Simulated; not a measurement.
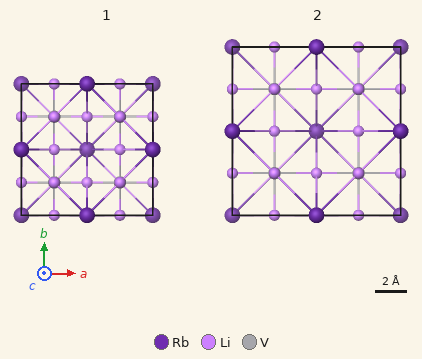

Two geometries of a crystal of RbLi₆V₂ (a generated structure, set up in Fm-3m) (coarse preliminary run), drawn at one scale. One is the start of a relaxation, the other its converged end. A ball-and-stick model of the conventional cell (4 times the calculation's cell), seen along the c axis. Lengths and directions refer to the drawn axes.

Theory: DFT PBE, scalar-relativistic, plane waves, PAW. Settings: plane-wave cutoff 420 eV; k-point mesh 4 × 4 × 4; occupations gaussian; smearing width 0.1 eV; collinear spin; cell and atoms relaxed; force threshold 0.04 eV/Å; at most 70 steps.

Question: Which of the two is the end point?

Answer: Structure 2 is the relaxed one. After 6 accepted moves (8 points after the start) the energy has fallen by 6.781 eV per cell of the calculation. All forces vanish by symmetry, so only the cell relaxes. Pressure: 21.09 GPa at the start and 0.06 GPa at the end. The SCF was repeated twice at an unchanged geometry on a basis and grid sized afresh for the cell, which shifted the energy by 0.420 eV per cell of the calculation at most. The atoms keep their places relative to the cell (all moves are under 0.005 Å). The drawn cell changes as follows: a = b = c 8.555 → 10.953 Å (+28.0 %); the volume changes by +109.9 %. Near-neighbour distances that change, for instance: Li–Rb 3.025 → 3.872 Å, Li–V 2.139 → 2.738 Å. The space group stays Fm-3m (No. 225).

Cost: the PBE cell relaxation behind this (9 atoms in its input) took 77 s (wall time) on one thread of Intel Xeon Platinum 8488C (Sapphire Rapids), with a peak memory of 0.74 GiB. Command: `dft run input.yaml --threads 1 --pin off --max-ram 2560MiB --backend cpu --events-out ev --progress --plain --runs-dir out`. The host was shared, and the program was a development build.
